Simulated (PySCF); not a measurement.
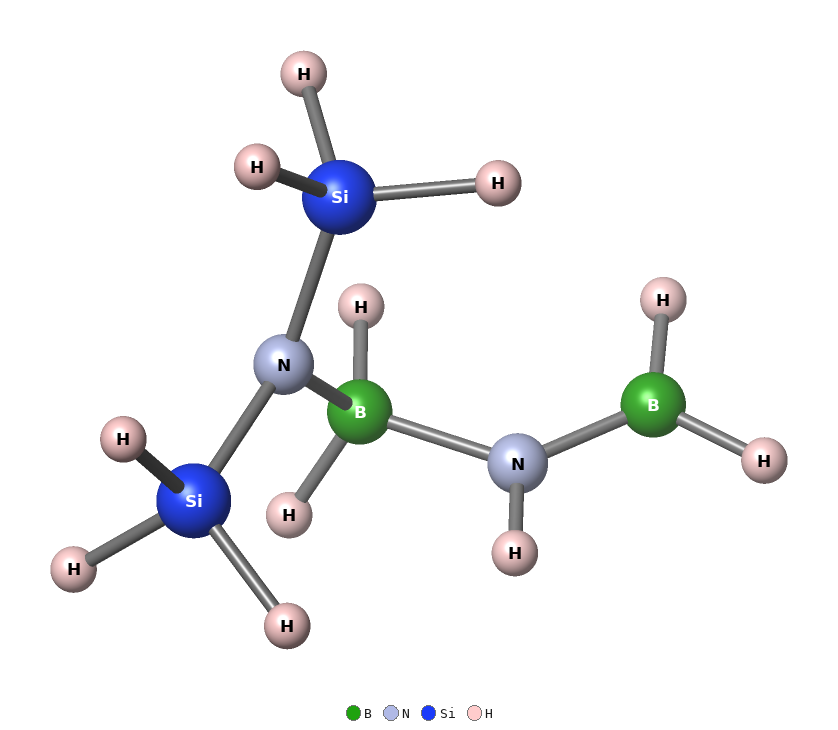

The species has charge −1 and is a spin singlet. The geometry was computed by an optimisation with GFN2-xTB. No frequency run is at hand to confirm it as a minimum. Method: B3LYP/def2-SVPD, gas phase (PySCF 2.14.0).

Question: Give the mean static polarisability at this level.

Answer: 114.1 bohr³.

Question: Estimate the HOMO energy (Kohn–Sham orbital).

Answer: −2.40 eV.

The geometry is semi-empirical. Around B, Si such bond lengths and angles can be off by a tenth of an ångström or more and by several degrees, and values that hang on the shape move with them.

The TDDFT B3LYP/def2-SVPD run behind this (17 atoms in its input) needed 64 s of wall time on one thread of Arm Neoverse N1, with a peak memory of 0.86 GiB. The host was shared with other jobs.
